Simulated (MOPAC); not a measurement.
# C2H7AlBNSi (SMILES C#C[N]([AlH2])B[SiH3]) at PM6 (COSMO ε = 2, solvent radius 1 angstrom, surface segments 92)

Aim: the vertical electron affinity of C2H7AlBNSi at PM6 (COSMO ε = 2, solvent radius 1 angstrom, surface segments 92), from 2 runs. 

The calculation is run with MOPAC 23.2.5.

10 further runs of the same task are left out: 3 that didn't finish, 7 set aside as unsound or not needed.

### Step 1. The system as given

C2H7AlBNSi: 13 atoms, total charge 0, spin state singlet. As SMILES, `C#C[N]([AlH2])B[SiH3]`. Geometry: a rough force-field guess. This is one conformer, not always the lowest.

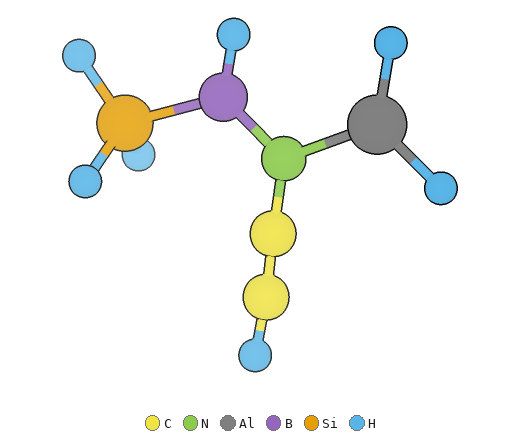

Viewed from a chosen angle; carbon yellow, nitrogen green, aluminium grey, boron purple, silicon amber, hydrogen blue.

### Step 2. The charge distribution at PM6 (COSMO ε = 2, solvent radius 1 angstrom, surface segments 92)

Input file input.mop:

```
1SCF EPS=2 MULLIK RSOLV=1.0 NSPA=92 PM6 AUX(PRECISION=6) THREADS=1
job C2H7AlBNSi
C#C[N]([AlH2])B[SiH3]
C     -2.279100 1    -0.456500 1     0.962900 1
C     -1.182500 1    -0.555400 1     0.611700 1
N      0.123800 1    -0.714200 1     0.205000 1
Al     1.098400 1    -2.371400 1     0.572000 1
B      0.927800 1     0.393800 1    -0.501000 1
Si     0.108100 1     2.140400 1    -0.881100 1
H     -3.308900 1    -0.285300 1     1.251800 1
H      0.265200 1    -3.537600 1     1.302800 1
H      2.549000 1    -2.581300 1     0.181300 1
H      2.053400 1     0.233000 1    -0.779100 1
H      1.077800 1     2.988900 1    -1.533700 1
H     -1.037100 1     1.928300 1    -1.736900 1
H     -0.375500 1     2.782600 1     0.359100 1
```

Command:

```bash
$ mopac input.mop
```

input.out:

```text
MOPAC v23.2.5
PM6 CALCULATION RESULTS
[...]
           Empirical Formula: C2 H7 N Al B Si  =    13 atoms
      MOLECULAR POINT GROUP   :   Cs
[...]
     SCF FIELD WAS ACHIEVED
[...]
          FINAL HEAT OF FORMATION =        147.84185 KCAL/MOL =     618.57028 KJ/MOL
          VAN DER WAALS AREA      =        178.38 SQUARE ANGSTROMS
          DIELECTRIC ENERGY       =         -0.05594 EV
          COSMO AREA              =        178.38 SQUARE ANGSTROMS
          COSMO VOLUME            =        178.34 CUBIC ANGSTROMS
          IONIZATION POTENTIAL    =          8.882324 EV
          HOMO LUMO ENERGIES (EV) =         -8.882 -0.290
          NO. OF FILLED LEVELS    =         15
          MOLECULAR WEIGHT        =        110.9610         POINT GROUP:  Cs
[...]
                             CARTESIAN COORDINATES
   1    C       -2.279100000    -0.456500000     0.962900000
   2    C       -1.182500000    -0.555400000     0.611700000
   3    N        0.123800000    -0.714200000     0.205000000
   4   Al        1.098400000    -2.371400000     0.572000000
   5    B        0.927800000     0.393800000    -0.501000000
   6   Si        0.108100000     2.140400000    -0.881100000
   7    H       -3.308900000    -0.285300000     1.251800000
   8    H        0.265200000    -3.537600000     1.302800000
   9    H        2.549000000    -2.581300000     0.181300000
  10    H        2.053400000     0.233000000    -0.779100000
  11    H        1.077800000     2.988900000    -1.533700000
  12    H       -1.037100000     1.928300000    -1.736900000
  13    H       -0.375500000     2.782600000     0.359100000
[...]
              NET ATOMIC CHARGES AND DIPOLE CONTRIBUTIONS
  ATOM NO.   TYPE          CHARGE      No. of ELECS.   s-Pop       p-Pop       d-Pop
    1          C          -0.379923        4.3799     1.14141     3.23851
    2          C           0.136444        3.8636     1.05776     2.80580
    3          N          -0.422173        5.4222     1.53959     3.88258
    4         Al           0.542843        2.4572     1.03817     1.38511     0.03388
    5          B          -0.098456        3.0985     1.13726     1.96120
    6         Si           0.113284        3.8867     1.24900     2.13624     0.50148
    7          H           0.228366        0.7716     0.77163
    8          H          -0.081274        1.0813     1.08127
    9          H          -0.061651        1.0617     1.06165
   10          H           0.061873        0.9381     0.93813
   11          H          -0.014151        1.0142     1.01415
   12          H          -0.013465        1.0135     1.01347
[...]
 DIPOLE           X         Y         Z       TOTAL
 POINT-CHG.     1.754    -1.870     0.253     2.577
 HYBRID        -0.185    -0.094     0.117     0.238
 SUM            1.569    -1.964     0.370     2.541
[...]
 * JOB ENDED NORMALLY *
[...]
```

Wall time 0.06 s (1 thread of Arm Neoverse N1, shared host).

Atomic charges (e):

```csv
atom,program's own,Mulliken
C1,-0.380,-0.422
C2,+0.136,+0.149
N3,-0.422,-0.700
Al4,+0.543,+0.945
B5,-0.098,-0.150
Si6,+0.113,+0.220
H7,+0.228,+0.285
H8,-0.081,-0.179
H9,-0.062,-0.165
H10,+0.062,+0.077
H11,-0.014,-0.022
H12,-0.013,-0.021
H13,-0.012,-0.020
```

### Step 3. The doublet anion, same level

Input file c2h7albnsi.mop:

```
pm6 charge=-1 rsolv=1.0 nspa=92 uhf eps=2 1scf doublet mullik aux(precision=6) threads=1
PM6 properties

C -2.279100 1 -0.456500 1 0.962900 1
C -1.182500 1 -0.555400 1 0.611700 1
N 0.123800 1 -0.714200 1 0.205000 1
Al 1.098400 1 -2.371400 1 0.572000 1
B 0.927800 1 0.393800 1 -0.501000 1
Si 0.108100 1 2.140400 1 -0.881100 1
H -3.308900 1 -0.285300 1 1.251800 1
H 0.265200 1 -3.537600 1 1.302800 1
H 2.549000 1 -2.581300 1 0.181300 1
H 2.053400 1 0.233000 1 -0.779100 1
H 1.077800 1 2.988900 1 -1.533700 1
H -1.037100 1 1.928300 1 -1.736900 1
H -0.375500 1 2.782600 1 0.359100 1
```

Command:

```bash
$ mopac c2h7albnsi.mop
```

c2h7albnsi.out:

```text
MOPAC v23.2.5
PM6 CALCULATION RESULTS
[...]
           Empirical Formula: C2 H7 N Al B Si  =    13 atoms
      MOLECULAR POINT GROUP   :   Cs
[...]
     SCF FIELD WAS ACHIEVED
[...]
          FINAL HEAT OF FORMATION =        110.24667 KCAL/MOL =     461.27206 KJ/MOL
          VAN DER WAALS AREA      =        178.38 SQUARE ANGSTROMS
          DIELECTRIC ENERGY       =         -1.07725 EV
          COSMO AREA              =        178.38 SQUARE ANGSTROMS
          COSMO VOLUME            =        178.34 CUBIC ANGSTROMS
          IONIZATION POTENTIAL    =          3.033989 EV
          ALPHA SOMO LUMO (EV)    =         -3.034  2.555
          BETA  SOMO LUMO (EV)    =         -5.716  2.710
          NO. OF ALPHA ELECTRONS  =         16
          NO. OF BETA  ELECTRONS  =         15
          MOLECULAR WEIGHT        =        110.9610         POINT GROUP:  Cs
[...]
                             CARTESIAN COORDINATES
   1    C       -2.279100000    -0.456500000     0.962900000
   2    C       -1.182500000    -0.555400000     0.611700000
   3    N        0.123800000    -0.714200000     0.205000000
   4   Al        1.098400000    -2.371400000     0.572000000
   5    B        0.927800000     0.393800000    -0.501000000
   6   Si        0.108100000     2.140400000    -0.881100000
   7    H       -3.308900000    -0.285300000     1.251800000
   8    H        0.265200000    -3.537600000     1.302800000
   9    H        2.549000000    -2.581300000     0.181300000
  10    H        2.053400000     0.233000000    -0.779100000
  11    H        1.077800000     2.988900000    -1.533700000
  12    H       -1.037100000     1.928300000    -1.736900000
  13    H       -0.375500000     2.782600000     0.359100000
[...]
              NET ATOMIC CHARGES AND DIPOLE CONTRIBUTIONS
  ATOM NO.   TYPE          CHARGE      No. of ELECS.   s-Pop       p-Pop       d-Pop
    1          C          -0.573296        4.5733     1.12819     3.44511
    2          C           0.240820        3.7592     1.06422     2.69496
    3          N          -0.338085        5.3381     1.51367     3.82442
    4         Al           0.429047        2.5710     1.04145     1.49750     0.03200
    5          B          -0.838482        3.8385     1.13697     2.70152
    6         Si          -0.161704        4.1617     1.26823     2.31169     0.58179
    7          H           0.211087        0.7889     0.78891
    8          H          -0.100201        1.1002     1.10020
    9          H          -0.064026        1.0640     1.06403
   10          H           0.140489        0.8595     0.85951
   11          H           0.018381        0.9816     0.98162
   12          H           0.016219        0.9838     0.98378
[...]
 DIPOLE           X         Y         Z       TOTAL
 POINT-CHG.     0.425    -4.194     1.692     4.543
 HYBRID        -0.253    -0.176     0.270     0.409
 SUM            0.172    -4.370     1.961     4.793
[...]
                    (S**2)  =    0.760904
[...]
 * JOB ENDED NORMALLY *
[...]
```

It took 0.1 s on 1 thread of Arm Neoverse N1, shared host.

Atomic charges (e):

| atom | program's own | Mulliken |
| --- | --- | --- |
| C1 | -0.573 | -0.627 |
| C2 | +0.241 | +0.266 |
| N3 | -0.338 | -0.593 |
| Al4 | +0.429 | +0.830 |
| B5 | -0.838 | -0.924 |
| Si6 | -0.162 | -0.111 |
| H7 | +0.211 | +0.265 |
| H8 | -0.100 | -0.202 |
| H9 | -0.064 | -0.167 |
| H10 | +0.140 | +0.181 |
| H11 | +0.018 | +0.027 |
| H12 | +0.016 | +0.026 |
| H13 | +0.020 | +0.030 |

### Step 4. Summary of results

At PM6 (COSMO ε = 2, solvent radius 1 angstrom, surface segments 92):

| quantity | value |
| --- | --- |
| singlet C2H7AlBNSi: dipole moment | 2.54 D |
| singlet C2H7AlBNSi: HOMO energy | -8.88 eV |
| singlet C2H7AlBNSi: LUMO energy | -0.29 eV |
| singlet C2H7AlBNSi: HOMO–LUMO gap | 8.59 eV |
| singlet C2H7AlBNSi: heat of formation | 147.8 kcal/mol |
| doublet anion: HOMO energy (over α and β) | -3.03 eV |
| doublet anion: LUMO energy (over α and β) | 2.56 eV |
| doublet anion: heat of formation | 110.2 kcal/mol |
| doublet anion: ⟨S²⟩ | 0.761 |
| vertical electron affinity (to the doublet anion) | 1.630 eV |

What this shows: At fixed nuclei the extra electron is bound by 1.63 eV (38 kcal/mol). A minimal valence basis can't be trusted even for the sign of an electron affinity. Mulliken charges (singlet C2H7AlBNSi) run from -0.70 on N3 to +0.94 on Al4. Mulliken charges (doublet anion) run from -0.92 on B5 to +0.83 on Al4.
